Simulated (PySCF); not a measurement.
**SiH2 (SMILES [H][Si][H]): B2PLYP/SBKJC (core potential)**

What is the energy change on altering one bond length of SiH2 at B2PLYP/SBKJC (core potential)? 

Program for the calculation: PySCF 2.14.0.

9 further runs of the same task are left out: 9 set aside as unsound or not needed.

## (1) The structure to begin with

SiH2 has 3 atoms, charge 0, and is taken as a singlet. SMILES: `[H][Si][H]`. The coordinates come from a GFN2-xTB relaxation.

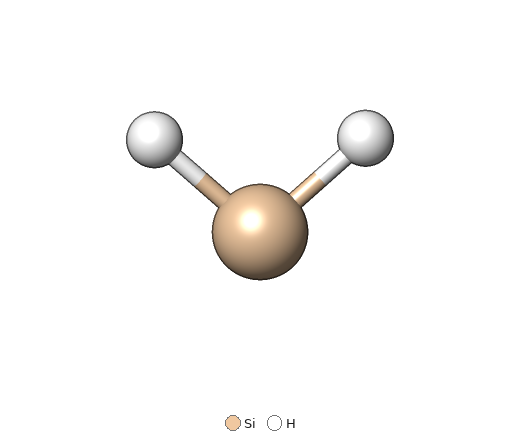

The structure, seen from a chosen angle (silicon light orange, hydrogen white).

## (2) A single-point energy at B2PLYP/SBKJC (core potential)

File run.py:

```python
# SiH2
from pyscf import gto, dft, mp

system = gto.M(
    atom=[
    ('Si', (0.005220, -0.008160, -0.655700)),
    ('H', (1.110230, -0.020010, 0.337410)),
    ('H', (-1.115450, 0.028170, 0.318290)),
],
    max_memory=1860,
    charge=0,
    verbose=3,
    spin=0,
    ecp={'Si': 'sbkjc'},
    basis='sbkjc',
)

calc0 = dft.RKS(system, xc='0.53*HF + 0.47*B88, 0.73*LYP')
calc0.grids.level = 5
calc0.conv_tol = 1e-10
calc0.kernel()
if not calc0.converged:
    calc0 = calc0.newton().run(calc0.mo_coeff, calc0.mo_occ)

pt = mp.MP2(calc0).run()
etot = calc0.e_tot + 0.27 * pt.e_corr
print('PT2 part  %.8f' % (0.27 * pt.e_corr))
print('Final energy', etot)
```

Launch:

```
$ OMP_NUM_THREADS=1 python run.py
```

The log of the run:

```text
converged SCF energy = -4.89048388143281
E(RMP2) = -4.94124100444103  E_corr = -0.0507571230082276
E(SCS-RMP2) = -4.94969538401742  E_corr = -0.0592115025846155
PT2 part  -0.01370442
Final energy -4.904188304645029
```

It took 0.92 s on 1 thread of Arm Neoverse V2, shared host; peak memory 0.15 GiB.

## (3) The distorted shape

File job.py:

```python
from pyscf import gto, dft, mp

mol = gto.M(
    atom='''
Si     1.068702    -0.049745    -2.159345
H      3.156869    -0.072138    -0.282639
H     -2.107895     0.053234     0.601481
''',
    verbose=3,
    basis='sbkjc',
    max_memory=1860,
    unit='bohr',
    spin=0,
    ecp={'Si': 'sbkjc'},
)

mf = dft.RKS(mol)
mf.xc = '0.53*HF + 0.47*B88, 0.73*LYP'
mf.grids.level = 5
mf.conv_tol = 1e-10
mf.kernel()
if not mf.converged:
    mf = mf.newton().run(mf.mo_coeff, mf.mo_occ)

pt = mp.MP2(mf).run()
e_tot = mf.e_tot + 0.27 * pt.e_corr
print('PT2 part  %.8f' % (0.27 * pt.e_corr))
print('E = %.10f Eh' % e_tot)
```

Launch:

```
$ OMP_NUM_THREADS=1 python job.py
```

The log of the run:

```text
converged SCF energy = -4.83989317440225
E(RMP2) = -4.9065747256705  E_corr = -0.066681551268244
E(SCS-RMP2) = -4.91798528100134  E_corr = -0.0780921065990861
PT2 part  -0.01800402
E = -4.8578971932 Eh
```

It took 0.96 s on 1 thread of Arm Neoverse V2, shared host; peak memory 0.15 GiB.

## (4) Results

At B2PLYP/SBKJC (core potential):

```
                                                          quantity        value
                                         first shape: total energy  -4.90419 Eh
                             first shape: dipole moment (SCF part)       1.53 D
                    first shape: HOMO energy (SCF part's orbitals)     -7.31 eV
                    first shape: LUMO energy (SCF part's orbitals)     -1.96 eV
                  first shape: HOMO–LUMO gap (SCF part's orbitals)      5.35 eV
                                     distorted shape: total energy  -4.85790 Eh
                         distorted shape: dipole moment (SCF part)       1.54 D
                distorted shape: HOMO energy (SCF part's orbitals)     -7.49 eV
                distorted shape: LUMO energy (SCF part's orbitals)     -2.29 eV
              distorted shape: HOMO–LUMO gap (SCF part's orbitals)      5.20 eV
energy change with the Si1–H3 bond stretched from 1.485 to 2.228 Å     1.260 eV
```

With the Si1–H3 bond stretched from 1.485 to 2.228 Å the energy rises by 1.26 eV (29 kcal/mol). The first shape isn't relaxed at this level, so the change isn't measured from a minimum. Mulliken charges (first shape) run from -0.14 on H2 to +0.29 on Si1; they depend strongly on the basis.
